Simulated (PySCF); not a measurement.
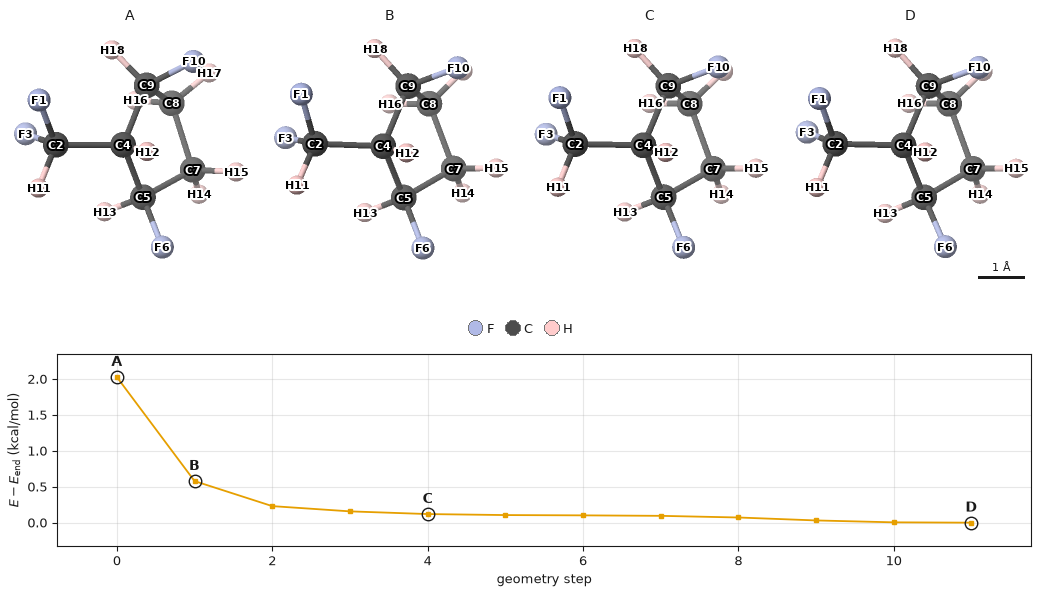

Frames of a relaxation of C6H8F4, marked on the history of the run. The picture is a ball-and-stick view, seen from a free direction.

The start comes from GFN2-xTB. Its atoms were then displaced at random by about 0.01 Å.

Theory: PBE0-D3(BJ)/def2-SVP geometry optimisation, gas phase (PySCF 2.14.0, density-fitted response routines). 

Question: Describe the path.

Answer: The energy falls by 2.03 kcal/mol in 11 geometry steps. The largest moves after the best rigid fit, 0.18 Å, are those of F10 and H16. Largest moves by element: F 0.18 Å, H 0.18 Å, C 0.07 Å. Among the contacts that change: C4–C5 1.566 → 1.538 Å, C4–C9 1.559 → 1.537 Å, C4–H12 1.080 → 1.100 Å, C8–C9 1.503 → 1.520 Å. Bond angles that change, for instance: C4–C9–C8 107.3° → 104.7°, C5–C4–C9 103.9° → 106.1°, C7–C8–H17 112.6° → 114.6°. Cost: 2.3 min on 1 thread of Intel(R) Xeon(R) 6975P-C, with other jobs on the host. From step 0 to 1: F1 moves most (0.19 Å), energy −1.45 kcal/mol. From step 1 to 4: F1 moves most (0.10 Å), energy −0.46 kcal/mol. From step 4 to 11: H11 moves most (0.06 Å), energy −0.12 kcal/mol.

```
step  E − E(0), kcal/mol
   0                0.00
   1               -1.45
   2               -1.80
   3               -1.87
   4               -1.91
   5               -1.92
   6               -1.93
   7               -1.93
   8               -1.96
   9               -2.00
  10               -2.02
  11               -2.03
```
